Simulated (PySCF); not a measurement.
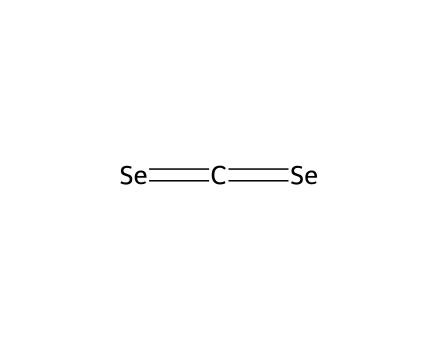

> Write the SMILES.

[Se]=C=[Se]

> What is the molecular formula?

CSe2.

> An optimisation with GFN2-xTB gave a structure of which point group?

D∞h.

More results for the same structure follow; atom numbers are the same in all pictures, views and colours differ. The computed structure is the end point of a GFN2-xTB optimisation. No frequency run is at hand to confirm it as a minimum.

## NMR shielding

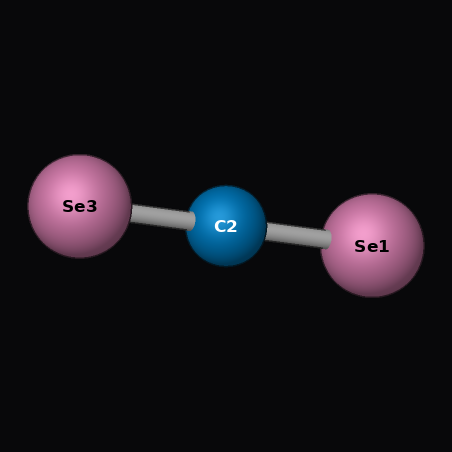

No frequency run is at hand to confirm it as a minimum. Method: GIAO PBE0/pcSseg-1 NMR shielding, non-relativistic, gas phase (PySCF 2.14.0). Principal shieldings σ11 ≤ σ22 ≤ σ33, span Ω = σ33 − σ11, skew κ = 3(σiso − σ22)/Ω.

Give the shielding tensors of the C atoms.

| atom | σ11 | σ22 | σ33 | σiso | Ω | κ |
| --- | --- | --- | --- | --- | --- | --- |
| C2 | −239.1 | −239.1 | 298.0 | −60.0 | 537.1 | 1.00 |

Shieldings and span in ppm.

## Electronic properties

No frequency run is at hand to confirm it as a minimum. Method: B3LYP/pcJ-1 (pcSseg-1 on Se), gas phase (PySCF 2.14.0).

> What is the HOMO energy (Kohn–Sham orbital)?

−7.05 eV.

> What is the LUMO energy (Kohn–Sham orbital)?

−2.32 eV.

## Bond orders

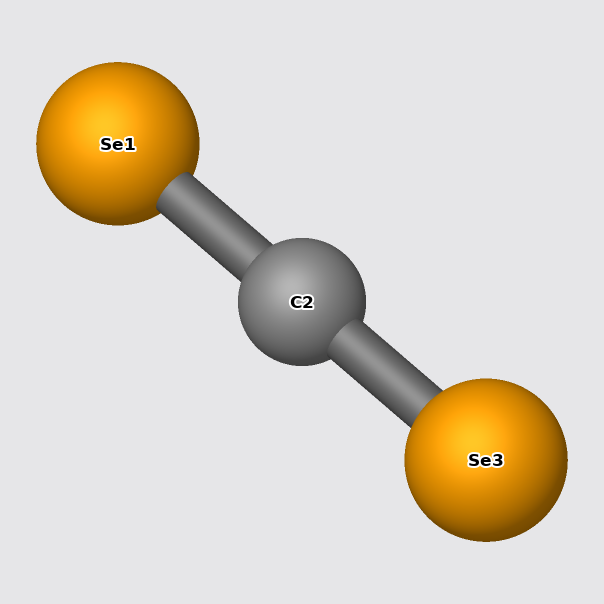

The thickness of each stick grows with its Mayer bond order. No frequency run is at hand to confirm it as a minimum. Method: PBE0/pcSseg-1 (PySCF 2.14.0).

List the Mayer bond orders of Se1–C2 (one bond of each equivalent set).

```csv
bond,Mayer order,length (Å)
Se1–C2,1.81,1.682
```

## Charges

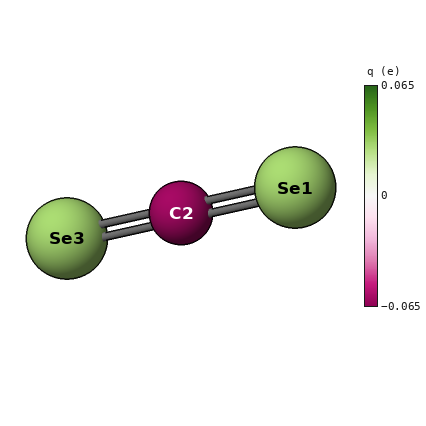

Atoms are coloured by their Hirshfeld charges. No frequency run is at hand to confirm it as a minimum. Level of theory: PBE0/pcSseg-1, gas phase (PySCF 2.14.0).

Give the Hirshfeld charges atom by atom.

| atom | value (e) |
| --- | --- |
| Se1 | 0.03 |
| C2 | −0.06 |
| Se3 | 0.03 |

The geometry is semi-empirical. Around Se such bond lengths and angles can be off by a tenth of an ångström or more and by several degrees, and values that hang on the shape move with them.

Time and hardware: of two timed runs behind this (inputs of 3 atoms), the shorter took 4.2 s of wall time and the longer 5.5 s, on one thread (processor not recorded). Of these: PBE0/pcSseg-1 NMR shielding, 5.5 s.
